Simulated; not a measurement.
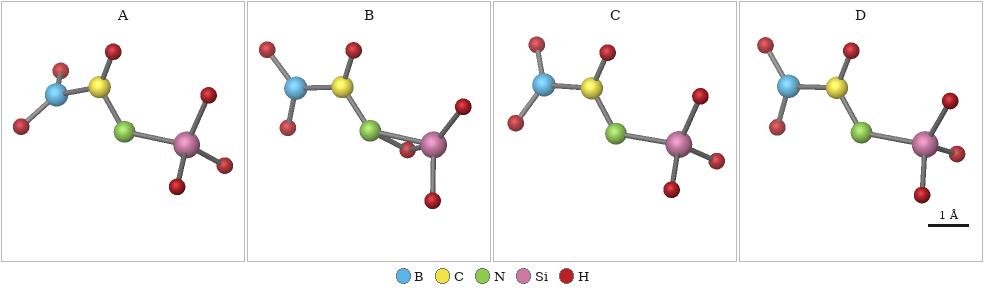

4 geometries from a converged minimum-energy path of CH$_{6}$BNSi, shuffled. Style: ball-and-stick. Shown at a tilt.

Method: RKS PBE-D4/cc-pVDZ. Settings: 7 movable images; climbing image; force threshold 0.05 eV/Å; iteration limit 60; starting path through a guess of the saddle point.

Question: Which of them lies highest in energy?

Answer: B. In order along the path, whose images run from 0 to 8: A (image 2, +0.23 eV), C (image 3, +0.30 eV), D (image 4, +0.38 eV), B (image 6, +2.12 eV). A hydrogen atom shifts from one atom to another. Breaking: H–Si (1.50 → 2.41 Å). Forming: H–N (2.66 → 1.04 Å).

Of two timed runs behind this, the shorter took 36 s of wall time and the longer 2.8 min, on 2 threads of Intel Xeon Platinum 8488C (Sapphire Rapids). The hosts were shared with other jobs. The program was a development build.
